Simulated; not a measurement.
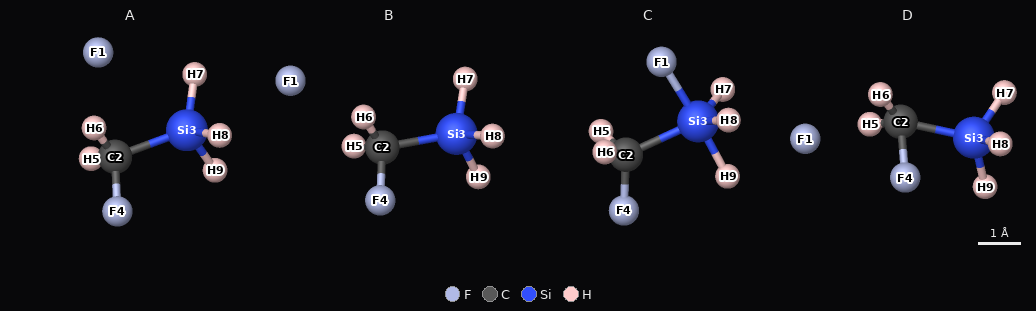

4 geometries from one relaxation of CH5F2Si (charge −1) (started from a transition state, displaced along its imaginary mode), in shuffled order. The picture is a ball-and-stick view, seen at a tilt.

Method: RKS PBE0-D4/def2-TZVPD. (force threshold 0.005 eV/Å; at most 200 steps)

Question: Order the frames from highest to lowest energy.

Answer: D, B, A, C. They are steps 0, 9, 17, 30, at +237.4 kJ/mol, +144.9 kJ/mol, +117.1 kJ/mol relative to the last. The atom that moves furthest after the best rigid fit is F1 (3.36 Å). Largest moves by element: F 3.36 Å, H 1.46 Å, C 0.88 Å, Si 0.61 Å. Some distances before and after: F1–Si3 4.144 → 1.761 Å, Si3–F4 2.055 → 2.861 Å, C2–Si3 1.817 → 1.931 Å, C2–F4 1.487 → 1.410 Å. New bonds form, among them: F1–Si3 (4.14 → 1.76 Å). Bond angles that change, for instance: Si3–C2–F4 76.2° → 116.9°, C2–Si3–H9 112.4° → 92.1°, H8–Si3–H9 111.5° → 92.3°. The energy falls by 237.4 kJ/mol in 29 accepted moves (30 points after the start). The largest force component goes from 0.74 to 0.0012 eV/Å. The line search rejected the trial step at point 23 of the run, counted from 0. The run took 83 s on 4 threads of Arm Neoverse V1, on a shared host.
